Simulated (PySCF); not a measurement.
## Two runs on Ga₈N₈H₁₀

System: Ga₈N₈H₁₀.
Method of run A: GIAO KT3/LANL2DZ NMR shielding, non-relativistic, gas phase (PySCF 2.14.0).

The geometry comes from this level: GFN2-xTB. Text and figures count atoms from 1; the logs count them from 0 in places.

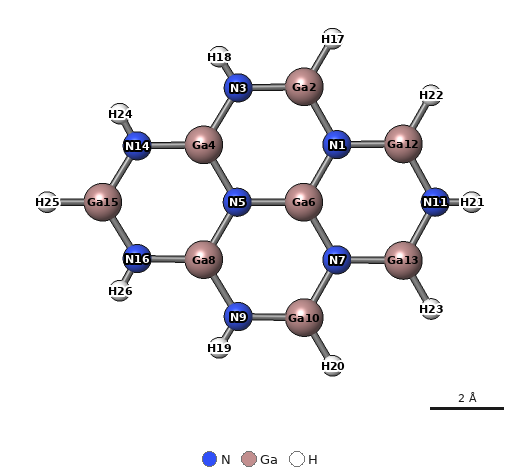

Figure 1. The structure (ball-and-stick view, seen on its broad side; atoms are numbered from 1 in the order of the input). Sticks mark near contacts. Bond lengths as drawn: Ga–H 1.55 Å, Ga–N 1.83 to 1.85 Å and H–N 1.02 Å.

Input file, run A:
```
{"job": {"kind": "nmr", "basis": "LANL2DZ", "pop": false, "xc": "KT3", "scf": {"conv": 0.0001}}, "charge": 0, "multiplicity": 1}
N      0.780097     2.300217    -0.003164
Ga    -0.808083     3.235682    -0.001674
N     -2.381346     2.293657    -0.001111
Ga    -2.418563     0.443654    -0.000906
N     -0.816399    -0.471570     0.001030
Ga     0.783498     0.452658    -0.001588
N      2.382400    -0.473503    -0.001608
Ga    -0.825769    -2.316460     0.001608
N      0.795614    -3.208729    -0.000436
Ga     2.398093    -2.316679     0.000898
N      3.945213     2.279605    -0.000596
Ga     2.368936     3.237156    -0.001337
Ga     3.987413     0.435824     0.001749
N     -4.006050    -0.504512    -0.003982
Ga    -4.051353    -2.338044     0.000878
N     -2.441068    -3.216265     0.005378
H     -0.796193     4.787322    -0.000798
H     -3.272018     2.781764    -0.002223
H      0.773582    -4.224196     0.002654
H      3.747912    -3.082303     0.002879
H      4.825905     2.788166     0.001613
H      2.360580     4.790948    -0.000125
H      5.329813    -0.346539     0.007352
H     -4.871624     0.028406    -0.002001
H     -5.390075    -3.110132     0.000881
H     -2.413443    -4.232358     0.002593
```

The first line tells a small driver script what to run in PySCF; the rest is the geometry in Å.

Launched with:
```bash
OMP_NUM_THREADS=2 python <driver script> task.json out
```

Hardware: 2 CPU threads, shared host.

Output (run A):
```
final grid: 231876 points
cycle   1  E = -466.2542663151  dE = -7.849e+01  |g| = 2.033e+00  |ddm| = 6.744e+00
cycle   2  E = -461.3181389403  dE =  4.936e+00  |g| = 4.362e+00  |ddm| = 5.665e+00
cycle   3  E = -467.2894163653  dE = -5.971e+00  |g| = 4.837e-01  |ddm| = 4.844e+00
cycle   4  E = -467.3841469947  dE = -9.473e-02  |g| = 1.845e-01  |ddm| = 1.227e+00
cycle   5  E = -467.3894140863  dE = -5.267e-03  |g| = 1.604e-01  |ddm| = 3.041e-01
cycle   6  E = -467.3964608689  dE = -7.047e-03  |g| = 1.918e-02  |ddm| = 1.719e-01
cycle   7  E = -467.3965544829  dE = -9.361e-05  |g| = 1.134e-02  |ddm| = 3.962e-02
cycle   8  E = -467.3965890265  dE = -3.454e-05  |g| = 3.471e-03  |ddm| = 1.330e-02
converged SCF energy = -467.3965890265

GIAO shielding tensors (ppm)
atom      isotropic    diamagn.    paramagn.     s11        s22        s33       span
  0 N      140.264     319.411    -179.148     86.042    122.948    211.801    125.758
  1 Ga         nan         nan         nan        nan        nan        nan        nan
  2 N      177.361     325.040    -147.679     97.655    211.438    222.990    125.335
  3 Ga         nan         nan         nan        nan        nan        nan        nan
  4 N      174.892     321.686    -146.794    164.048    178.389    182.239     18.191
  5 Ga         nan         nan         nan        nan        nan        nan        nan
  6 N      137.320     319.433    -182.113     79.740    126.334    205.886    126.146
  7 Ga         nan         nan         nan        nan        nan        nan        nan
  8 N      178.550     325.027    -146.477     99.553    210.478    225.618    126.065
  9 Ga         nan         nan         nan        nan        nan        nan        nan
 10 N      158.139     325.780    -167.641     39.629    217.295    217.493    177.864
 11 Ga         nan         nan         nan        nan        nan        nan        nan
 12 Ga         nan         nan         nan        nan        nan        nan        nan
 13 N      185.674     323.588    -137.915    111.556    216.539    228.925    117.369
 14 Ga         nan         nan         nan        nan        nan        nan        nan
 15 N      182.134     323.566    -141.432    102.750    212.782    230.870    128.120
 16 H       26.985      29.380      -2.395     23.448     26.192     31.316      7.868
 17 H       31.201      32.021      -0.820     25.035     28.456     40.113     15.078
 18 H       31.282      32.010      -0.728     25.195     28.504     40.146     14.951
 19 H       27.033      29.372      -2.339     23.615     26.084     31.400      7.785
 20 H       30.209      30.679      -0.470     25.874     26.922     37.831     11.957
 21 H       26.948      28.731      -1.784     23.472     26.127     31.244      7.772
 22 H       26.944      28.730      -1.786     23.551     26.048     31.232      7.681
 23 H       31.416      31.379       0.038     24.856     28.668     40.726     15.870
 24 H       27.065      27.298      -0.233     24.053     25.392     31.750      7.696
 25 H       31.321      31.370      -0.049     25.059     28.759     40.143     15.084
```

For run B the input was changed thus:
```diff
-"basis": "LANL2DZ"
+"basis": "6-31G**"
-"scf": {"conv": 0.0001}
+"scf": {"aux": "def2-universal-jkfit"}
```

What does this change do to the results?

The total energy of run B is 9689487.1 kcal/mol lower, which measures the change of settings and not a stability. The LUMO goes from −1.48 to −1.91 eV. The dipole moment goes from 0.84 to 0.91 D. Of all shieldings, the largest change is that of N16, by +11.8 ppm. The SCF takes 13 iterations against 8. The basis functions go from 156 to 418.

Output (run B):
```
final grid: 231876 points
cycle   1  E = -15907.8738764761  dE = -1.738e+00  |g| = 1.719e+00  |ddm| = 6.793e+00
cycle   2  E = -15903.5106646800  dE =  4.363e+00  |g| = 4.174e+00  |ddm| = 6.128e+00
cycle   3  E = -15908.5187214278  dE = -5.008e+00  |g| = 3.667e-01  |ddm| = 5.211e+00
cycle   4  E = -15908.5520248537  dE = -3.330e-02  |g| = 3.048e-01  |ddm| = 1.111e+00
cycle   5  E = -15908.5711375080  dE = -1.911e-02  |g| = 1.386e-01  |ddm| = 4.338e-01
cycle   6  E = -15908.5762006679  dE = -5.063e-03  |g| = 4.405e-02  |ddm| = 1.741e-01
cycle   7  E = -15908.5765591478  dE = -3.585e-04  |g| = 1.127e-02  |ddm| = 4.266e-02
cycle   8  E = -15908.5765706176  dE = -1.147e-05  |g| = 7.172e-03  |ddm| = 1.518e-02
cycle   9  E = -15908.5765858062  dE = -1.519e-05  |g| = 1.609e-03  |ddm| = 7.274e-03
cycle  10  E = -15908.5765811723  dE =  4.634e-06  |g| = 6.547e-04  |ddm| = 2.037e-03
cycle  11  E = -15908.5765875773  dE = -6.405e-06  |g| = 6.259e-04  |ddm| = 1.167e-03
cycle  12  E = -15908.5765879611  dE = -3.838e-07  |g| = 1.062e-04  |ddm| = 6.527e-04
cycle  13  E = -15908.5765817435  dE =  6.218e-06  |g| = 6.707e-05  |ddm| = 1.289e-04
converged SCF energy = -15908.5765817435

GIAO shielding tensors (ppm)
atom      isotropic    diamagn.    paramagn.     s11        s22        s33       span
  0 N      147.493     306.781    -159.289    103.580    135.822    203.076     99.497
  1 Ga    1540.245    2650.065   -1109.820   1387.100   1548.964   1684.672    297.572
  2 N      187.559     310.173    -122.615    120.962    207.803    233.910    112.947
  3 Ga    1528.346    2650.552   -1122.206   1336.277   1606.212   1642.548    306.271
  4 N      181.400     309.791    -128.391    174.718    181.374    188.107     13.388
  5 Ga    1516.265    2648.287   -1132.022   1314.215   1601.122   1633.458    319.243
  6 N      147.465     306.801    -159.336    103.616    135.764    203.016     99.400
  7 Ga    1528.474    2650.552   -1122.079   1336.343   1606.471   1642.606    306.263
  8 N      187.516     310.166    -122.649    120.946    207.713    233.889    112.943
  9 Ga    1540.410    2650.054   -1109.644   1387.302   1549.025   1684.904    297.602
 10 N      165.580     309.495    -143.915     58.360    214.889    223.490    165.130
 11 Ga    1543.904    2648.033   -1104.129   1390.776   1554.159   1686.777    296.001
 12 Ga    1543.913    2648.031   -1104.118   1390.839   1554.084   1686.816    295.977
 13 N      193.844     308.738    -114.893    131.085    210.134    240.314    109.228
 14 Ga    1544.171    2648.371   -1104.200   1398.299   1546.312   1687.902    289.603
 15 N      193.909     308.716    -114.807    131.223    210.166    240.338    109.115
 16 H       25.768      28.812      -3.044     17.599     20.280     39.426     21.826
 17 H       28.986      31.006      -2.020     20.915     27.549     38.493     17.579
 18 H       28.983      30.994      -2.011     20.914     27.544     38.492     17.578
 19 H       25.766      28.802      -3.036     17.599     20.277     39.423     21.825
 20 H       27.774      30.013      -2.239     21.330     25.820     36.171     14.842
 21 H       25.719      27.781      -2.062     17.658     20.335     39.165     21.507
 22 H       25.720      27.779      -2.058     17.658     20.332     39.170     21.512
 23 H       29.285      30.333      -1.048     21.072     27.878     38.907     17.835
 24 H       25.924      26.146      -0.222     18.417     19.112     40.245     21.828
 25 H       29.287      30.325      -1.038     21.069     27.874     38.917     17.849
```

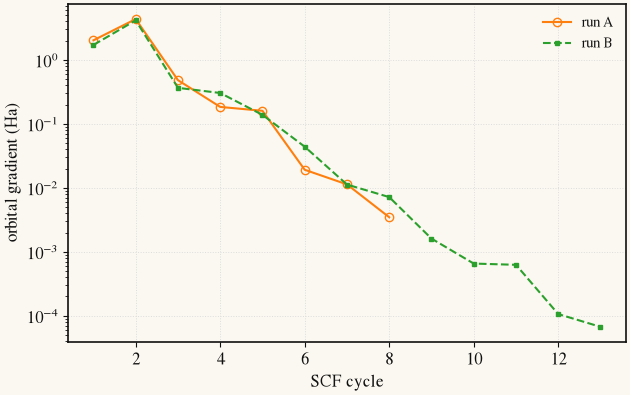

Figure 2. Convergence of the two runs: orbital gradient against the SCF cycle. Run A takes 8 cycles in all, and run B takes 13.

The two runs side by side:

| quantity | run A | run B |
| --- | --- | --- |
| outcome | converged | converged |
| total energy (hartree) | −467.396589 | −15908.576582 |
| HOMO (eV) | −5.43 | −5.46 |
| LUMO (eV) | −1.48 | −1.91 |
| dipole moment (D) | 0.84 | 0.91 |
| shielding of N1 (ppm) | 140.3 | 147.5 |
| shielding of N3 (ppm) | 177.4 | 187.6 |
| shielding of N7 (ppm) | 137.3 | 147.5 |
| shielding of N9 (ppm) | 178.5 | 187.5 |
| shielding of N11 (ppm) | 158.1 | 165.6 |
| shielding of N14 (ppm) | 185.7 | 193.8 |
| shielding of N16 (ppm) | 182.1 | 193.9 |
| SCF iterations | 8 | 13 |
| basis functions | 156 | 418 |
| shielding of Ga2 (ppm) | – | 1540.2 |
| shielding of Ga4 (ppm) | – | 1528.3 |
| shielding of Ga6 (ppm) | – | 1516.3 |
| shielding of Ga8 (ppm) | – | 1528.5 |
| shielding of Ga10 (ppm) | – | 1540.4 |
| shielding of Ga12 (ppm) | – | 1543.9 |
| shielding of Ga13 (ppm) | – | 1543.9 |
| shielding of Ga15 (ppm) | – | 1544.2 |
| wall time (shared host) | 30 s | 61 s |

For both runs: Spin–orbit coupling is left out, which matters for the heavy atoms.

Hardware for the timed runs behind this: 2 threads of Arm Neoverse N1. The machines were shared with other jobs.
